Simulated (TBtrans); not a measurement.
# Conductance against thickness: layers of 1T-HfS₂ between La(111) leads, the lead typed as fcc

Runs of layers of 1T-HfS₂ between La(111) leads, the lead typed as fcc, by PBE in SIESTA and TBtrans, DZP basis; each point is a run of its own. Spin–orbit coupling is left out. Both spins are treated alike. The vertical scale is logarithmic.

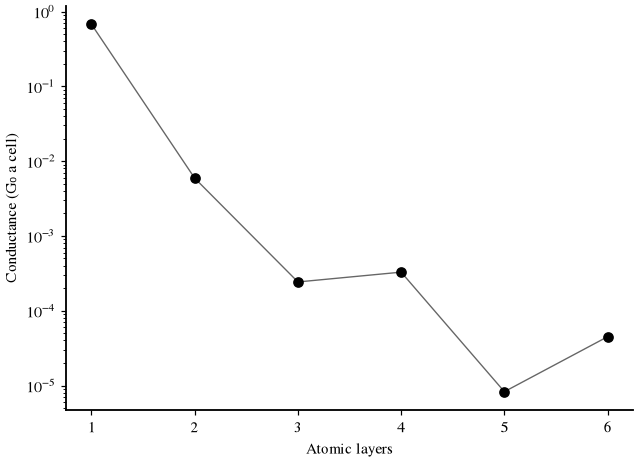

With one layer the conductance is 0.676 G₀ a cell, with six it is 4.49 × 10⁻⁵. It rises and falls from point to point rather than steadily; interference in the film and the limited mesh of k-points can both do that.

| Atomic layers | Conductance (G₀ a cell) |
| --- | --- |
| 1 | 0.676 |
| 2 | 0.00592 |
| 3 | 0.000243 |
| 4 | 0.000328 |
| 5 | 8.27 × 10⁻⁶ |
| 6 | 4.49 × 10⁻⁵ |

Values given without a source come from calculations.

Measured cost of this study's runs, whether or not they are used above (TBtrans, transmission, PBE, k-mesh 8×8×2, basis DZP, transverse mesh 14×14), all on 4 MPI ranks of Arm Neoverse V1, shared host:

| formula | atoms | wall time |
| --- | --- | --- |
| La12HfS2 | 15 | 35 s |
| La6HfS2 | 18 | 36 s |
| La4HfS2 | 21 | 38 s |
| La3HfS2 | 24 | 38 s |
| La12Hf5S10 | 27 | 40 s |
| La2HfS2 | 30 | 41 s |

Each time is that of one step. Some steps read the files of earlier runs, which need not all be listed here.
